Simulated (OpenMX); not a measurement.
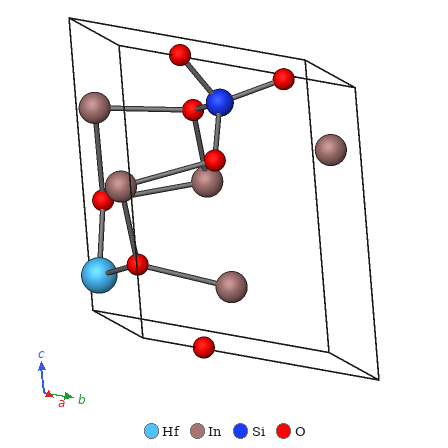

System: HfIn₄SiO₆, space group P1 (No. 1) (cell built by us, not taken from a database). The picture shows the conventional cell.

Structure:
```cif
data_structure
_symmetry_space_group_name_H-M 'P 1'
_symmetry_Int_Tables_number 1
_cell_length_a 5.6987
_cell_length_b 6.1487
_cell_length_c 7.3080
_cell_angle_alpha 98.488
_cell_angle_beta 111.851
_cell_angle_gamma 96.546
_cell_volume 231.05
loop_
_atom_site_label
_atom_site_type_symbol
_atom_site_fract_x
_atom_site_fract_y
_atom_site_fract_z
_atom_site_occupancy
Hf1 Hf 0.11793 0.01556 0.13292 1
In1 In 0.38842 0.99901 0.72891 1
In2 In 0.75865 0.00842 0.49586 1
In3 In 0.23461 0.48841 0.53300 1
In4 In 0.59649 0.48211 0.20528 1
Si1 Si 0.86778 0.44029 0.85544 1
O1 O 0.55316 0.38738 0.79290 1
O2 O 0.93454 0.38483 0.65596 1
O3 O 0.98414 0.26218 0.00347 1
O4 O 0.99083 0.69806 0.98452 1
O5 O 0.08665 0.06493 0.39374 1
O6 O 0.48680 0.10883 0.21799 1
```

How it was computed, with OpenMX 3.8.5: DFT in numerical atomic orbitals with pseudopotentials, no spin polarisation; energies at scaled volumes of the given cell, shape and fractions fixed, counted from the fit's minimum, third-order Birch-Murnaghan fit. Level: PBE.

```csv
setting,value
k mesh,5×5×5
occupations,Fermi–Dirac
smearing width,0.05 eV
potentials,OpenMX 2013 PBE set
program settings,"basis quick, basis files Hf Hf7.0-s3p2d2, basis files In In7.0-s3p2d1, basis files Si Si7.0-s2p1d1, basis files O O6.0-s2p2"
```

Describe the result: the energy against volume. The volume takes the values 18.10, 18.48, 18.87, 19.25, 19.64, 20.02, 20.41 Å³/atom.

A third-order Birch–Murnaghan fit gives V0 = 19.59 Å³/atom, B0 = 84.3 GPa and B′ = 4.4. The energy is 34.42 meV/atom at volume 18.10 Å³/atom and 8.37 meV/atom at 20.41 Å³/atom; the lowest computed point is at volume 19.64 Å³/atom (0.03 meV/atom).

```json
{"volume (Å³/atom)": "18.10", "energy (meV/atom)": "34.42"}
{"volume (Å³/atom)": "18.48", "energy (meV/atom)": "18.23"}
{"volume (Å³/atom)": "18.87", "energy (meV/atom)": "7.47"}
{"volume (Å³/atom)": "19.25", "energy (meV/atom)": "1.56"}
{"volume (Å³/atom)": "19.64", "energy (meV/atom)": "0.03"}
{"volume (Å³/atom)": "20.02", "energy (meV/atom)": "2.43"}
{"volume (Å³/atom)": "20.41", "energy (meV/atom)": "8.37"}
```

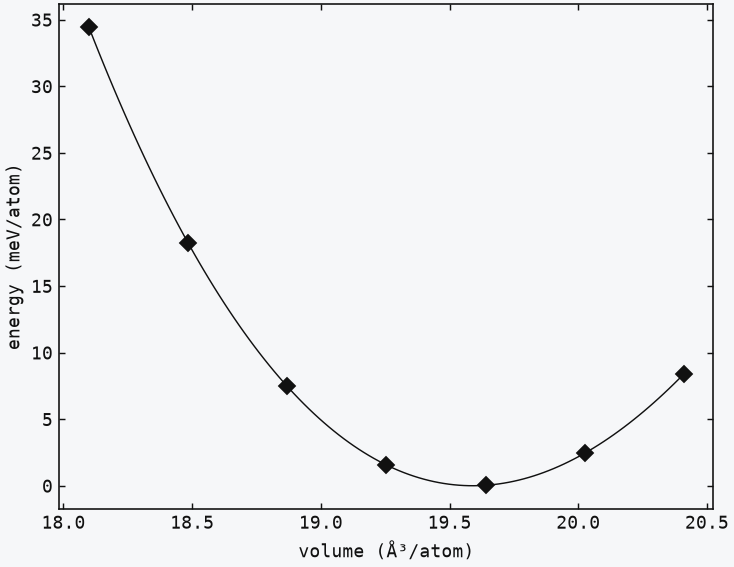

Note: few d functions beyond semicore; shape and atomic fractions are frozen while scaling, which makes layered, chain and framework solids too stiff.

Cost: 7 of the runs behind this (PBE single point; inputs of 12 atoms) took 7.6 to 10 min of wall time each (median 9.3 min), on one thread of AMD EPYC 7571. Launch command: `openmx HfIn4SiO6.dat -nt 1 > HfIn4SiO6.std`. The hosts were shared with other jobs, which can slow a run.
